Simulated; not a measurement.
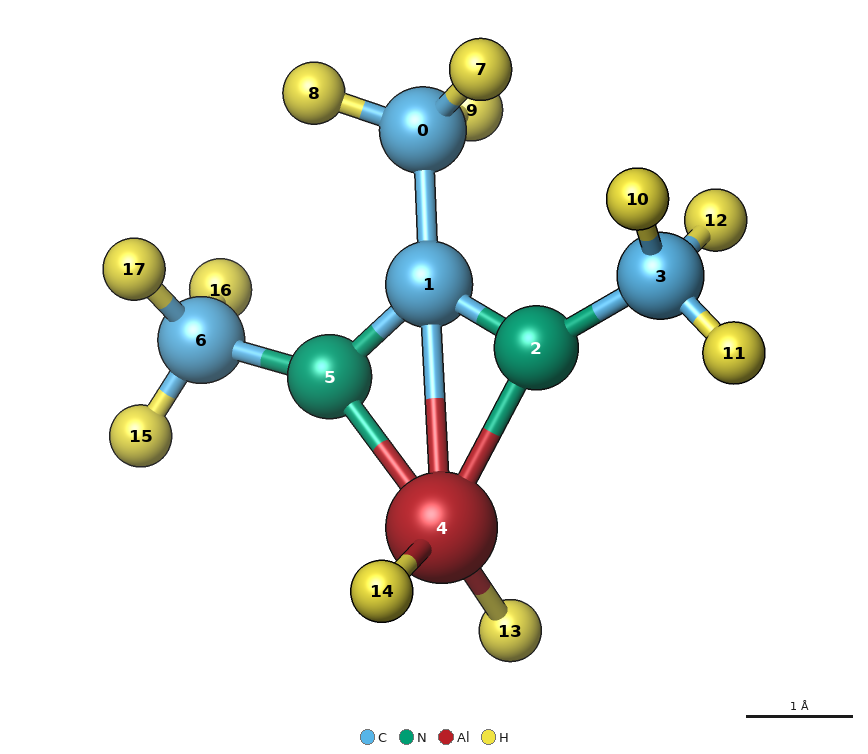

The picture shows the input geometry. Atoms are numbered from 0, in the order of the input.

The calculation was set up as follows.

```yaml
crystal:
  periodic: [false, false, false]
  atoms:
    - {symbol: C, position_ang: [1.302531, 0.190398, 1.099477]}
    - {symbol: C, position_ang: [0.163320, 0.009157, 0.156463]}
    - {symbol: N, position_ang: [0.233614, -0.661563, -0.984867]}
    - {symbol: C, position_ang: [1.420532, -1.311469, -1.458656]}
    - {symbol: Al, position_ang: [-1.614051, -0.236065, -1.352196]}
    - {symbol: N, position_ang: [-1.048539, 0.516107, 0.334424]}
    - {symbol: C, position_ang: [-1.428368, 1.304163, 1.470436]}
    - {symbol: H, position_ang: [1.980903, -0.661534, 1.062463]}
    - {symbol: H, position_ang: [0.949550, 0.325673, 2.121223]}
    - {symbol: H, position_ang: [1.870432, 1.082651, 0.819269]}
    - {symbol: H, position_ang: [1.742067, -2.130502, -0.803238]}
    - {symbol: H, position_ang: [1.221000, -1.743164, -2.439375]}
    - {symbol: H, position_ang: [2.263382, -0.619383, -1.571784]}
    - {symbol: H, position_ang: [-1.822334, 0.838587, -2.512023]}
    - {symbol: H, position_ang: [-2.620139, -1.466681, -1.229461]}
    - {symbol: H, position_ang: [-2.460288, 1.631964, 1.345186]}
    - {symbol: H, position_ang: [-0.811730, 2.203496, 1.584759]}
    - {symbol: H, position_ang: [-1.379481, 0.739466, 2.409797]}
basis:
  gaussian: {orbitals: def2-SVP}
hamiltonian: {xc: {name: PBE}}
correlation: {method: rpa}
md: {timestep: 2 fs, n_steps: 50, ensemble: nvt_langevin, temperature: 1500, initial_velocities: maxwell_boltzmann, friction: 0.01, seed: 415}
```

Command:

```sh
dft run in.yaml --threads 2 --pin off --events-out ev --progress --plain --max-ram 32768MiB --backend cpu
```

Result:

```
Error: forces are implemented only for Hartree–Fock and Kohn–Sham states of molecules, for MP2, coupled cluster and FCI on these and for active spaces without a correction or with SC-NEVPT2: ask for no forces
```

The input was rejected before any iteration.

The run behind this (18 atoms in its input) lasted 0.05 s of wall time on 2 threads of AMD EPYC 7R13. The host was shared, and the program was a development build.
